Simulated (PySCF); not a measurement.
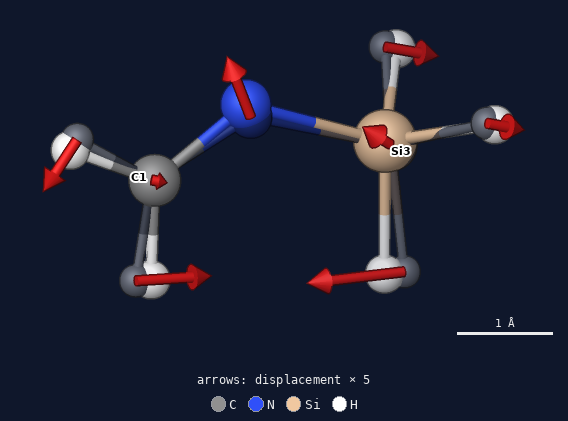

A relaxation of CH5NSi. The starting structure is drawn faded, the final one solid; red arrows show the displacements, 5 times their true length. The two geometries are superimposed by the best rigid fit.

A ball-and-stick model, seen at a tilt.

The start comes from GFN2-xTB. Its atoms were then displaced at random by about 0.01 Å.

Theory: PBE0-D3(BJ)/def2-SVP geometry optimisation, gas phase (PySCF). 

Question: Atoms of which element are displaced furthest, and by how much?

Answer: Hydrogen: up to 0.23 Å, against 0.15 Å for nitrogen.

Question: What happened in the run?

Answer: The energy falls by 3.85 kcal/mol in 7 geometry steps. The largest move after the best rigid fit is that of an H atom, 0.23 Å. Largest moves by element: H 0.23 Å, N 0.15 Å, Si 0.09 Å, C 0.04 Å. Among the contacts that change: C–H 1.056 → 1.107 Å, H–Si 1.446 → 1.491 Å, H–Si 1.466 → 1.503 Å, N–Si 1.739 → 1.756 Å. Among the angles between lasting bonds that change: C–N–Si 135.9° → 124.9°, N–Si–H 102.2° → 108.0°, H–Si–H 114.3° → 109.3°.

Run time: the PBE0-D3(BJ)/def2-SVP geometry optimisation behind this (8 atoms in its input) needed 11 s of wall time on one thread of Arm Neoverse V1, with a peak memory of 0.31 GiB. The host was shared with other jobs, which can slow a run.
